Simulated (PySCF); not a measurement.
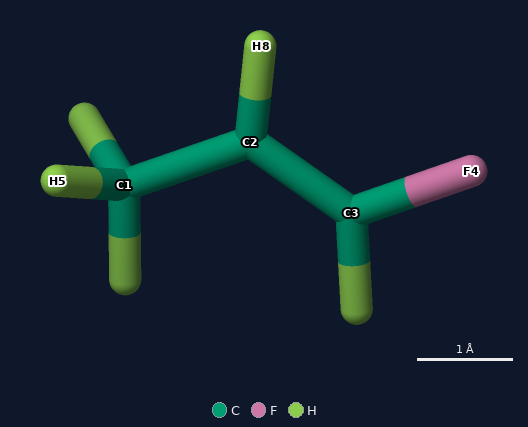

The structure as given in the input (stick view, seen at a tilt; atoms are numbered from 1 in the order of the input). Bond lengths as drawn: C–C 1.30 to 1.47 Å, C–F 1.40 Å and C–H 1.06 to 1.11 Å.

# C₃H₅F: geometry relaxation

The run: geometry relaxation of C₃H₅F. Method and program: PBE0-D3(BJ)/def2-SVP geometry optimisation, gas phase (PySCF 2.14.0).

Input file
```
{"job": {"xc": "PBE0", "basis": "def2-SVP", "d3": "d3bj", "grid": 1, "shake": 0.01, "kind": "geom"}, "charge": 0, "multiplicity": 1}
C     -1.138050     0.081720    -0.023540
C      0.288040     0.428150    -0.083920
C      1.227710    -0.462510     0.079650
F      2.584910    -0.125180     0.029440
H     -1.645600     0.682430     0.744820
H     -1.638000     0.370410    -0.975220
H     -1.305040    -0.951910     0.169110
H      0.575590     1.468190    -0.275770
H      1.108240    -1.508460     0.301700
```

The first line tells a small driver script what to run in PySCF; the rest is the geometry in Å.

Run on 1 CPU thread, shared host.

Command:
```bash
OMP_NUM_THREADS=1 python <driver script> task.json out
```

The program's output
```
step   0  E = -216.73706317  max force = 0.065633
step   1  E = -216.73835667  max force = 0.018982
step   2  E = -216.73972423  max force = 0.014999
step   3  E = -216.74211979  max force = 0.003774
step   4  E = -216.74219838  max force = 0.004152
step   5  E = -216.74246466  max force = 0.001101
step   6  E = -216.74249148  max force = 0.000271
step   7  E = -216.74249439  max force = 0.000119
optimisation converged
```

Trajectory as extended XYZ (Å, eV, eV/Å), 8 frames, from step=0 to step=7
```
9
Properties=species:S:1:pos:R:3:forces:R:3 step=0 energy=-5897.71589
C    -1.1381    0.0817   -0.0235   -0.6714   1.5559  -0.6293
C     0.2880    0.4281   -0.0839   -0.2736   0.8954  -0.1848
C     1.2277   -0.4625    0.0796    3.3750   0.2627   0.1092
F     2.5849   -0.1252    0.0294   -2.0728  -0.4620   0.0296
H    -1.6456    0.6824    0.7448   -0.0860  -0.0606   0.1781
H    -1.6380    0.3704   -0.9752    0.0812  -0.2657   0.2321
H    -1.3050   -0.9519    0.1691   -0.2542  -1.2309   0.2066
H     0.5756    1.4682   -0.2758    0.0353  -0.0635  -0.0025
H     1.1082   -1.5085    0.3017   -0.1335  -0.6314   0.0610
9
Properties=species:S:1:pos:R:3:forces:R:3 step=1 energy=-5897.75109
C    -1.1386    0.1160    0.1840   -0.0243  -0.1590   0.0228
C     0.2913    0.4254   -0.0953   -0.1067  -0.0307   0.2949
C     1.2893   -0.4518   -0.0396   -0.3137  -0.0447  -0.9761
F     2.4541   -0.1525   -0.6202    0.3879  -0.0920   0.5911
H    -1.5713    0.7224    0.9902   -0.0043   0.0846   0.1589
H    -1.7291    0.3416   -0.7209   -0.0322  -0.0471   0.0412
H    -1.2975   -0.9508    0.4216    0.0417   0.1494   0.0280
H     0.5498    1.4366   -0.4258   -0.0293  -0.0191  -0.1886
H     1.2085   -1.5031    0.2712    0.0808   0.1587   0.0279
9
Properties=species:S:1:pos:R:3:forces:R:3 step=2 energy=-5897.78830
C    -1.1376    0.1097    0.1853   -0.0151  -0.0565   0.0178
C     0.2829    0.4467   -0.1150    0.4951   0.2447  -0.0361
C     1.2894   -0.4229   -0.0713   -0.2265  -0.7713  -0.4687
F     2.5147   -0.2241   -0.5660   -0.1808   0.4828   0.4033
H    -1.5641    0.7083    1.0047    0.0485   0.0281   0.0746
H    -1.7520    0.3241   -0.7057   -0.0284  -0.0325   0.0300
H    -1.2704   -0.9576    0.4249    0.0332   0.0674   0.0457
H     0.5242    1.4634   -0.4437   -0.0815   0.0231  -0.1334
H     1.1694   -1.4640    0.2520   -0.0445   0.0141   0.0668
9
Properties=species:S:1:pos:R:3:forces:R:3 step=3 energy=-5897.85349
C    -1.1293    0.1102    0.1840   -0.1047   0.1205  -0.0930
C     0.2849    0.4455   -0.1473   -0.0167  -0.1777   0.0914
C     1.2629   -0.4538   -0.1004    0.0629   0.1488  -0.1941
F     2.5065   -0.1613   -0.4805    0.0576  -0.0413   0.1305
H    -1.5259    0.7161    1.0157    0.0498  -0.0096   0.0126
H    -1.7734    0.3155   -0.6873   -0.0621  -0.0199   0.0334
H    -1.2516   -0.9526    0.4403    0.0226   0.0095   0.0465
H     0.5349    1.4609   -0.4768   -0.0167  -0.0583  -0.0034
H     1.1475   -1.4966    0.2175    0.0073   0.0280  -0.0237
9
Properties=species:S:1:pos:R:3:forces:R:3 step=4 energy=-5897.85563
C    -1.1497    0.1154    0.1814    0.0875  -0.1882  -0.0687
C     0.2760    0.3990   -0.1574   -0.0730   0.2135  -0.0597
C     1.2856   -0.4642   -0.1189   -0.1817   0.0123   0.0877
F     2.5281   -0.0991   -0.4294    0.0349  -0.0821  -0.0403
H    -1.5044    0.7463    1.0129    0.0524   0.0024   0.0089
H    -1.8101    0.3261   -0.6767    0.0240  -0.0028   0.0127
H    -1.2985   -0.9366    0.4656   -0.0246  -0.0191   0.0334
H     0.5242    1.4153   -0.4803    0.0410   0.0661   0.0210
H     1.2052   -1.5184    0.1679    0.0394  -0.0021   0.0051
9
Properties=species:S:1:pos:R:3:forces:R:3 step=5 energy=-5897.86287
C    -1.1397    0.1097    0.1799    0.0057  -0.0471  -0.0566
C     0.2773    0.4236   -0.1640   -0.0218   0.0544  -0.0386
C     1.2731   -0.4547   -0.1183   -0.0273  -0.0009   0.0421
F     2.5271   -0.1266   -0.4242    0.0085  -0.0167  -0.0366
H    -1.4982    0.7315    1.0163    0.0125   0.0000   0.0124
H    -1.8095    0.3108   -0.6728    0.0040   0.0005   0.0096
H    -1.2675   -0.9458    0.4626   -0.0002  -0.0034   0.0220
H     0.5241    1.4413   -0.4856    0.0103   0.0178   0.0333
H     1.1697   -1.5060    0.1713    0.0084  -0.0045   0.0125
9
Properties=species:S:1:pos:R:3:forces:R:3 step=6 energy=-5897.86360
C    -1.1372    0.1064    0.1792   -0.0054   0.0013  -0.0042
C     0.2770    0.4309   -0.1656   -0.0012  -0.0066  -0.0139
C     1.2703   -0.4507   -0.1192    0.0045   0.0084   0.0062
F     2.5242   -0.1332   -0.4375   -0.0039  -0.0005  -0.0010
H    -1.4965    0.7231    1.0194   -0.0001  -0.0012   0.0036
H    -1.8107    0.3063   -0.6705    0.0025  -0.0025   0.0038
H    -1.2571   -0.9504    0.4608    0.0024   0.0001   0.0089
H     0.5227    1.4508   -0.4811   -0.0002   0.0001   0.0051
H     1.1638   -1.4994    0.1797    0.0014   0.0010  -0.0085
9
Properties=species:S:1:pos:R:3:forces:R:3 step=7 energy=-5897.86368
C    -1.1370    0.1044    0.1810   -0.0013   0.0034   0.0047
C     0.2758    0.4316   -0.1669    0.0019  -0.0039  -0.0046
C     1.2706   -0.4482   -0.1218    0.0027  -0.0031  -0.0027
F     2.5241   -0.1294   -0.4404   -0.0030   0.0061  -0.0030
H    -1.4951    0.7212    1.0217   -0.0010  -0.0007   0.0000
H    -1.8132    0.3018   -0.6670   -0.0004  -0.0027   0.0008
H    -1.2538   -0.9521    0.4654    0.0021  -0.0007   0.0034
H     0.5196    1.4526   -0.4806   -0.0014   0.0012   0.0032
H     1.1653   -1.4979    0.1737    0.0004   0.0004  -0.0018
```

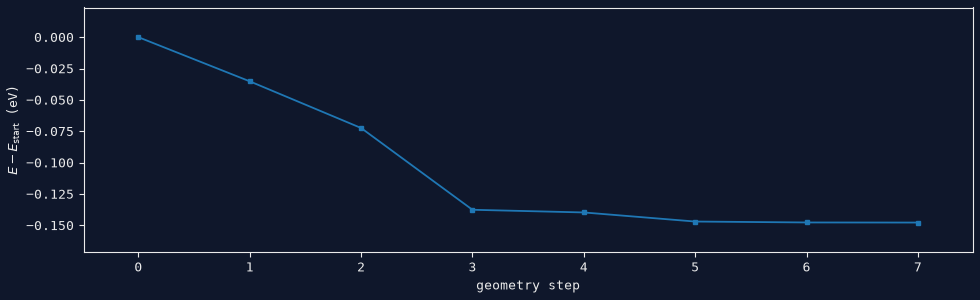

Progress of the relaxation, step by step (steps are counted from 0).

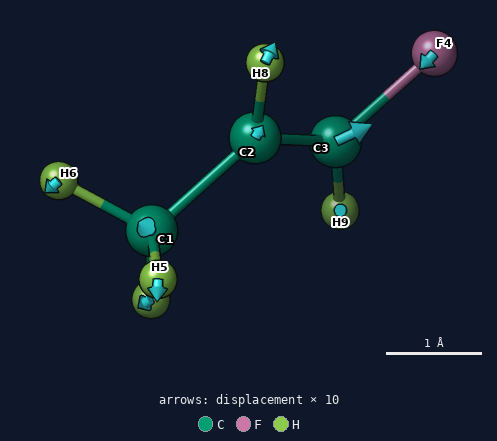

The starting structure with the displacements as teal arrows, magnified 10 times (ball-and-stick view, seen at a tilt). The two geometries are laid on each other by the best rigid fit. The atom that moves furthest after the best rigid fit is C3 (0.045 Å). By element the largest moves are C 0.045 Å, H 0.027 Å, F 0.024 Å. Among the contacts that change: C3–F4 1.399 → 1.332 Å, C1–H7 1.065 → 1.100 Å, C2–C3 1.305 → 1.329 Å, C1–C2 1.469 → 1.491 Å. Among the angles that change: C2–C3–H9 127.5° → 124.9°, H5–C1–H6 104.4° → 106.7°, F4–C3–H9 110.5° → 112.6°. Over 7 geometry steps the energy falls by 0.148 eV. Largest force component: 3.4 eV/Å at the start, 0.0061 eV/Å at the end. (Atoms are counted from 1 in the order of the input.)

Summary

```json
{"quantity": "outcome", "value": "converged"}
{"quantity": "total energy", "value": "−216.742494 hartree"}
{"quantity": "dipole moment", "value": "1.59 D"}
{"quantity": "point group", "value": "Cs"}
{"quantity": "wall time", "value": "24 s"}
{"quantity": "peak memory", "value": "0.35 GiB"}
```

Hardware used: one thread of Arm Neoverse N1. The machine was shared with other jobs.
